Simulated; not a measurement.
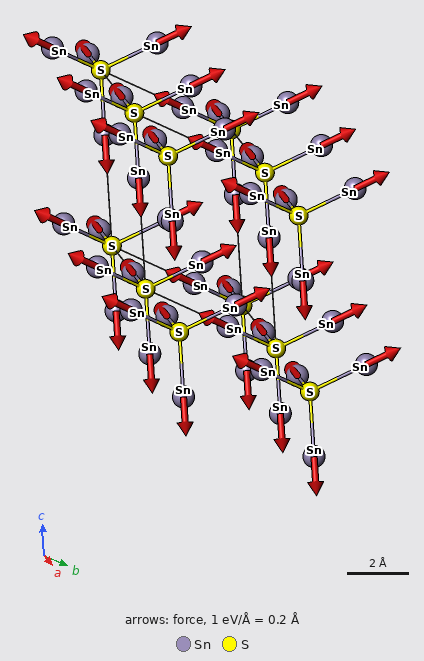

Starting geometry of crystalline Sn4S (a generated structure, set up in I-43m) (coarse preliminary run) with the computed forces as red arrows. The picture is a ball-and-stick view of the cell of the calculation, repeated 2 × 1 × 1 with one cell outlined, seen slightly off an axis.

Level of theory: DFT PBE, scalar-relativistic, plane waves, PAW. Settings: plane-wave cutoff 420 eV; k-point mesh 4 × 4 × 4; occupations gaussian; smearing width 0.1 eV; no spin polarisation; cell and atoms relaxed; force threshold 0.04 eV/Å; at most 70 steps.

What follows when this structure is relaxed?

It isn't relaxed: the largest force vector, on Sn atoms, is 6.70 eV/Å. The atoms end up moving mostly along the starting forces (cosine between the two patterns 1.00). After 4 accepted moves (5 points after the start) the energy has fallen by 1124 meV per atom. The largest force component goes from 3.9 to 0.0087 eV/Å. Pressure: 15.94 GPa at the start and −0.01 GPa at the end. At 1 point the geometry stayed and the basis and grid were re-selected for the new cell (energy shift of 0.2 meV per atom at most each time). The largest moves relative to the cell, 0.73 Å, are those of Sn atoms. S stays in place. The volume changes by −5.3 %, with a = b = c 5.864 → 5.759 Å (−1.8 %). Near-neighbour distances that change, for instance: S–Sn 3.698 → 2.898 Å, S–Sn 2.166 → 2.861 Å. New near contacts form: S–Sn (3.70 → 2.90 Å). The space group, which depends on the tolerance, stays I-43m (No. 217). The run took 27 s on 1 thread of Arm Neoverse V1, on a shared host, peak memory 0.36 GiB.
